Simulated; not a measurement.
Input of the run:

```
crystal:
  lattice:
    - [0.0, 4.413331, 0.0]
    - [8.338962, -2.206666, 0.0]
    - [3.595107, 0.0, -8.105177]
  atoms:
    - { symbol: Ag, position: [0.0568, 0.1136, 0.601] }
    - { symbol: Ag, position: [0.9432, 0.8864, 0.399] }
    - { symbol: Se, position: [0.5192, 0.0384, 0.7801] }
    - { symbol: Se, position: [0.4808, 0.9616, 0.2199] }
    - { symbol: Ag, position: [0.5922, 0.1844, 0.3559] }
    - { symbol: Ag, position: [0.4078, 0.8156, 0.6441] }
    - { symbol: Ag, position: [0.6891, 0.3782, 0.5587] }
    - { symbol: Ag, position: [0.3109, 0.6218, 0.4413] }
    - { symbol: Se, position: [0.1993, 0.3986, 0.3029] }
    - { symbol: Se, position: [0.8007, 0.6014, 0.6971] }
    - { symbol: K, position: [0.1358, 0.2716, 0.9531] }
    - { symbol: K, position: [0.8642, 0.7284, 0.0469] }
  symmetry: { tolerance: 0.0003 }
kpoints:
  mp_grid: { grid: [6, 4, 3], shift: [0, 0, 0] }
  band_path:
    path:
      - [0.45809944, -0.72904972, 0.0]
      - [0.0, -0.5, 0.0]
      - [0.0, 0.0, 0.0]
      - [0.0, -0.5, -0.5]
      - [0.4900551, -0.74502755, -0.5]
    npoints: 13
magnetization:
  spin_polarized: false
scf:
  occupations: { method: fermi_dirac }
  lower_state_search: "off"
  max_iter: 200
hamiltonian:
  pseudopotentials: { kind: paw }
  xc: r2scan
  hubbard:
    projectors: all-electron-ortho-atomic
    sites: [{ species: Ag, l: d, u_eff: 3.81 }]
basis:
  ecutwfc: 500
  fft_grid_basis: typed
output:
  forces: true
  stress: true
  eigenvalues: true
  bader: true
  populations: true
  elf: true
  write_potential: true
  volumetric_format: npy
  dos:
    e_range: [-12, 8]
    de: 0.05
    projected: { site_lists: { Ag: [Ag], K: [K], Se: [Se] } }
checkpoint:
  read: saved_state
```

Predict the main features of the band structure and density of states. The path is C2–Y2–Γ–M2–D.

The bands leave a gap. The gap along this path is 0.53 eV, from the valence-band top between Γ and M2 to the conduction-band bottom at Γ; the smallest direct gap, at Γ, is only slightly larger at 0.58 eV. The top valence band spans 0.9 eV and the lowest conduction band 2.0 eV. The direct gaps are 1.87 eV at M2, 0.58 eV at Γ and 1.79 eV at Y2. By projected weight, the top eV of the valence band is Se (85 %) and Ag (15 %); the bottom eV of the conduction band is Se (55 %) and Ag (35 %).

The structure was built from a prototype or by substitution, so it need not be a known phase. The atoms aren't at rest in this cell (largest force 0.5 eV/Å), so the relaxed material can differ.

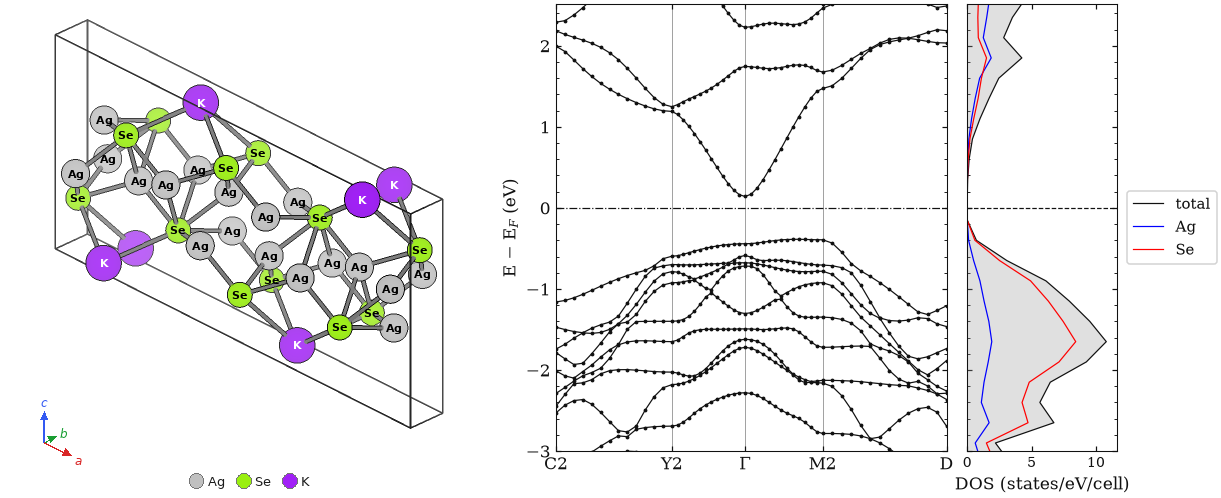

Band structure and density of states, beside the structure. Energies are counted from the Fermi level. The partial curves are projected on Löwdin-orthogonalised atomic shells.

Figure made from data computed with an electronic-structure code.

Cost: the run behind this (12 atoms in its input) took 7.9 min (wall time) on one thread (processor not recorded). The program was a development build.
